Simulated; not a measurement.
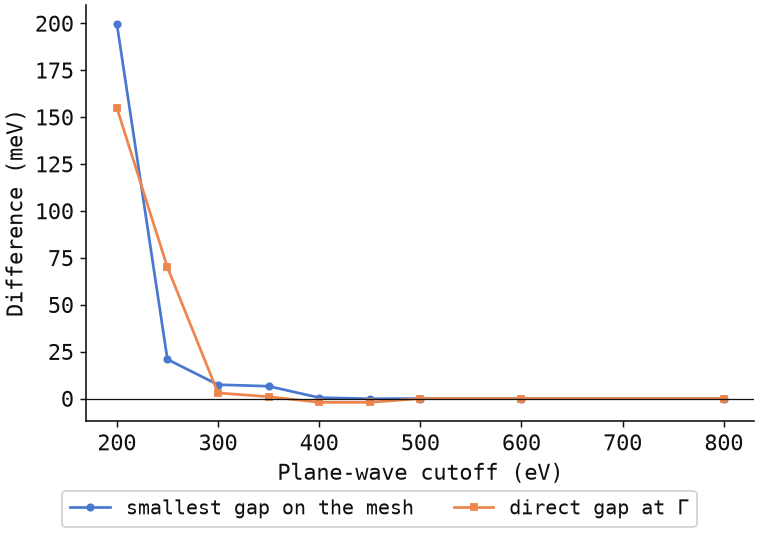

Gaps of HPbNO$_{4}$, space group P1, 7 atoms in the cell (a = 4.20 Å, b = 4.34 Å, c = 6.73 Å, α = 71.95°, β = 72.29°, γ = 62.23°) as the plane-wave cutoff is raised, all else fixed. The plot shows differences from the last run. Method: PBE, built-in PAW, no spin polarisation, no spin-orbit coupling, 5×5×3 k mesh, Fermi-Dirac smearing of 0.05 eV.

How well are these gaps converged with the plane-wave cutoff?

The smallest gap on the mesh starts +200 meV from the last run and stays within 10 meV of it from 300 eV on. The direct gap at Γ starts +155 meV from the last run and stays within 10 meV of it from 300 eV on.

```
plane-wave cutoff  smallest gap on the mesh (eV)  direct gap at Γ (eV)
           200 eV                          3.072                 4.463
           250 eV                          2.893                 4.378
           300 eV                          2.880                 4.311
           350 eV                          2.879                 4.309
           400 eV                          2.873                 4.306
           450 eV                          2.872                 4.306
           500 eV                          2.872                 4.308
           600 eV                          2.872                 4.308
           800 eV                          2.872                 4.308
```

Spin-orbit coupling is left out, which matters for Pb. The cell was built by a generator and needn't be a form met in nature.

Time and hardware: 9 timed runs behind this needed 0.65 to 2.5 s of wall time each (median 1.1 s), on 8 threads of Intel Xeon Platinum 8488C (Sapphire Rapids). Launch command: `dft run input.yaml --threads 8 --pin off --max-ram 20480MiB --backend cpu --events-out ev --progress --plain --runs-dir out`. The hosts were shared with other jobs. The program was a development build.
